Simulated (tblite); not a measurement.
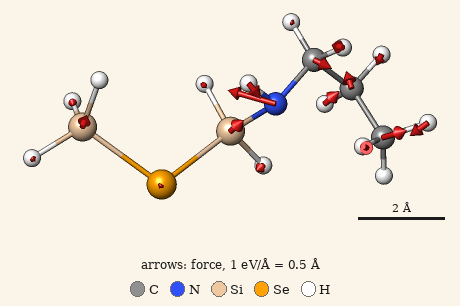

Starting geometry of C$_{3}$H$_{13}$NSeSi$_{2}$ with the computed forces as red arrows. A ball-and-stick model, seen at a tilt.

Level of theory: tblite, GFN2-xTB geometry optimisation, gas phase. 

Question: Is this structure relaxed? If not, where do the atoms go?

Answer: It isn't relaxed: the largest force vector, on the N atom, is 2.42 eV/Å. The final displacements have little in common with the starting forces (cosine between the two patterns 0.29). Over 205 geometry steps the energy falls by 17.7 kcal/mol. An H atom moves most after the best rigid fit: 1.27 Å. Largest moves by element: H 1.27 Å, N 0.57 Å, Si 0.51 Å, C 0.36 Å, Se 0.26 Å. Near-neighbour distances that change, for instance: N–Si 1.791 → 1.708 Å, C–H 1.127 → 1.088 Å, H–N 1.041 → 1.011 Å, H–Si 1.484 → 1.459 Å. Bond angles that change, for instance: C–N–Si 111.4° → 122.8°, Si–N–H 106.3° → 117.5°, Se–Si–H 113.0° → 104.2°. Among other motions, groups turn about C–C by about 50°.

Timing: the GFN2-xTB geometry optimisation behind this (20 atoms in its input) needed 1.7 s (wall time) on one thread of Arm Neoverse V2, with a peak memory of 0.18 GiB. The host was shared, so the time is rough.
